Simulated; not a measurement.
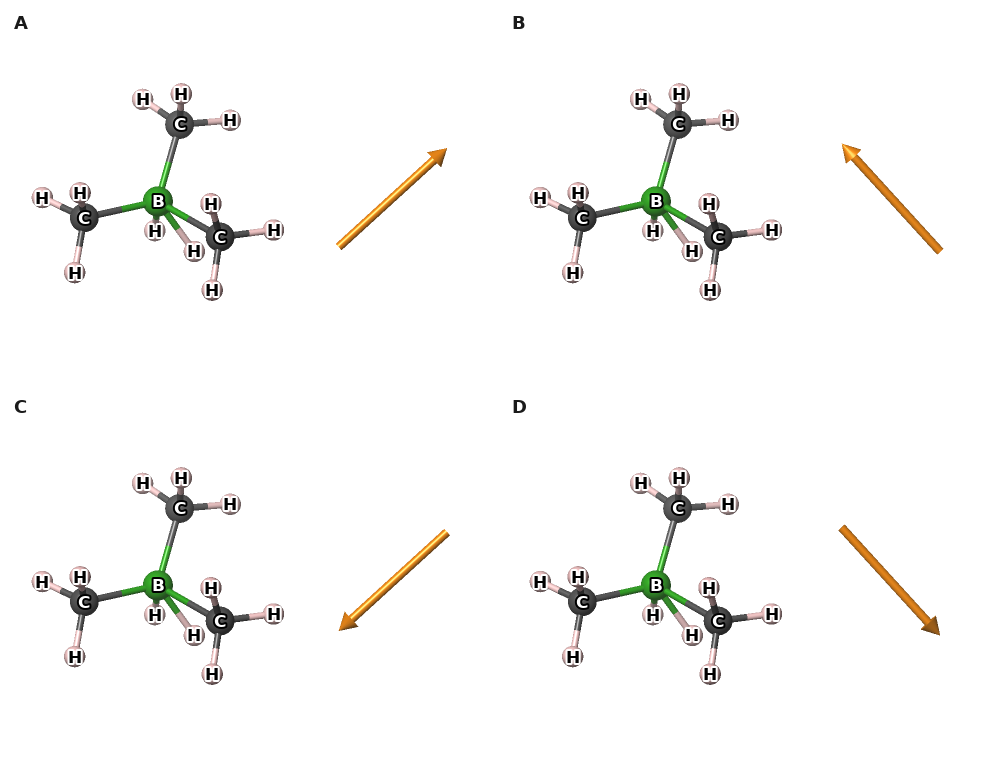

The same molecule four times, each with an arrow. Geometry: start. Properties computed with RKS PBE0-D4/def2-SVP.

> Which arrow points along the dipole moment, from the negative to the positive end?

D. The dipole moment is 1.51 D.

A run of the PBE0-D4/def2-SVP calculation behind this (15 atoms in its input) needed 85 s of wall time on 4 threads of Arm Neoverse V2. The host was shared, and the program was a development build.
